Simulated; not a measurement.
**CHFGaOS (charge +1): density, localisation and related maps**

```yaml
atoms:
  - { symbol: C, position_ang: [-0.0757, 0.1002, -2.3138] }
  - { symbol: F, position_ang: [0.2689, -1.1017, -2.7162] }
  - { symbol: Ga, position_ang: [2.1678, 0.6119, 0.0428] }
  - { symbol: O, position_ang: [0.5541, 0.6399, -1.4148] }
  - { symbol: S, position_ang: [-1.4207, 0.8338, -3.1074] }
  - { symbol: H, position_ang: [-1.6531, -0.2088, -3.9433] }
```

Geometry: B3LYP-D3(BJ)/def2-SVP.

Computed with isolated molecule in a Gaussian basis; Kohn-Sham density functional theory, functional PBE0.

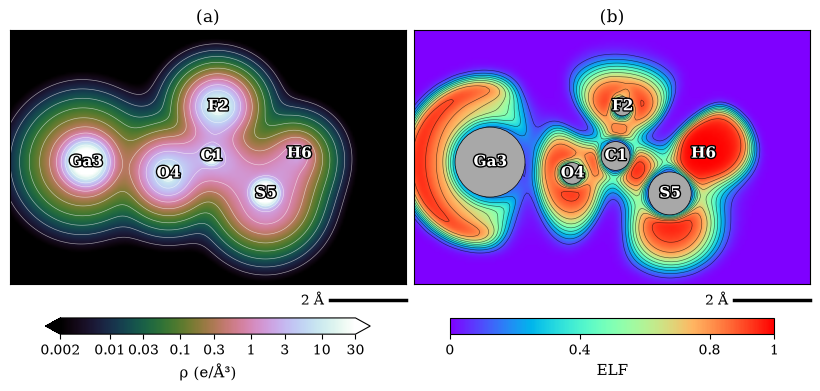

Figure 1. (a) total electron density; (b) electron localisation function on the molecular plane. Grey discs cover the atomic cores in the ELF map.

Read the bonding off the picture.

Answer. The plane passes through C, F, Ga, O, S and H nuclei. C–O (1.22 Å): ρ at the midpoint is about 3.3 e/Å³; the ELF peaks at about 0.85 between the atoms (a multiple bond). C–F (1.31 Å): the density is about 2.5 e/Å³ at the midpoint; the ELF peaks at about 0.80 between the atoms, as expected for a shared but strongly polarised pair. C–S (1.73 Å): ρ at the midpoint is about 1.5 e/Å³; the ELF peaks at about 0.95 between the atoms (localised, covalent bonding). Ga–O (2.17 Å): the density is about 0.35 e/Å³ at the midpoint; the ELF peaks at about 0.85 in the valence shell of O, 0.6 Å from its nucleus, and is about 0.15 at the midpoint. S–H (1.36 Å): ρ is about 1.5 e/Å³ halfway; the ELF climbs to about 1 towards the hydrogen, as it does in any bond to H; a covalent bond by its length. The ELF also peaks beside S5, O4 and F2, away from the bonds: lone-pair regions.

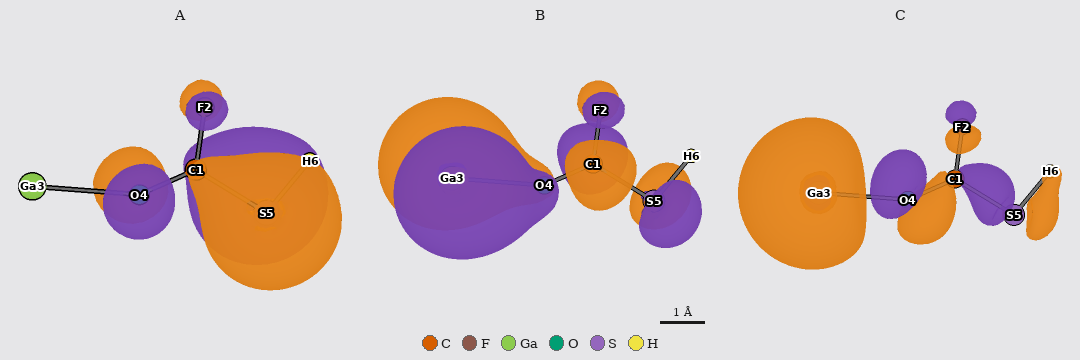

Figure 2. Three frontier orbitals at ±0.08 Å⁻³ᐟ² (orange and purple are the two phases), in no order.

Which picture is the HOMO−1, the HOMO and the LUMO?

Answer. C is the HOMO−1 (−13.85 eV). It lies mainly on Ga3 (about 75 %) and O4 (about 20 %); it is symmetric in the molecular plane (an in-plane orbital: σ, lone-pair or in-plane π type). A is the HOMO (−13.16 eV). It lies mainly on S5 (about 75 %), O4 (about 10 %) and C1 (about 10 %); it changes sign across the molecular plane (π type); π-antibonding (a node) across C1–O4. B is the LUMO (−6.83 eV). By Hirshfeld shares it lies mainly on Ga3 (about 70 %), C1 (about 15 %), S5 (about 10 %) and O4 (about 5 %); it changes sign across the molecular plane (π type); π-antibonding (a node) across C1–S5.

What is the HOMO–LUMO gap?

Answer. 6.33 eV between the orbital energies.

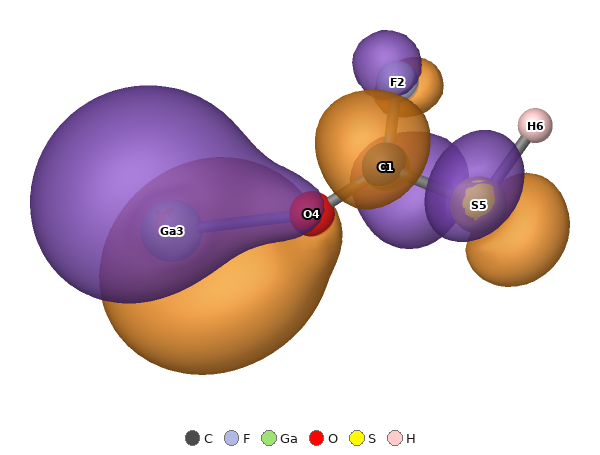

Figure 3. The LUMO at ±0.08 Å⁻³ᐟ² (orange and purple are the two phases), seen at a tilt.

What is the character of this orbital?

Answer. Its weight (Hirshfeld) is mainly on Ga3 (about 70 %), C1 (about 15 %), S5 (about 10 %) and O4 (about 5 %); it changes sign across the molecular plane (π type); π-antibonding (a node) across C1–S5. Its energy is −6.83 eV.

Time and hardware: the run behind this (6 atoms in its input) took 6.6 s of wall time on one thread of AMD EPYC 9R45 (Zen 5). The command was `dft run input.yaml --threads 1 --pin off --max-ram 2610MiB --events-out events.jsonl --progress --plain --runs-dir runs`. The host was shared, and the program was a development build.
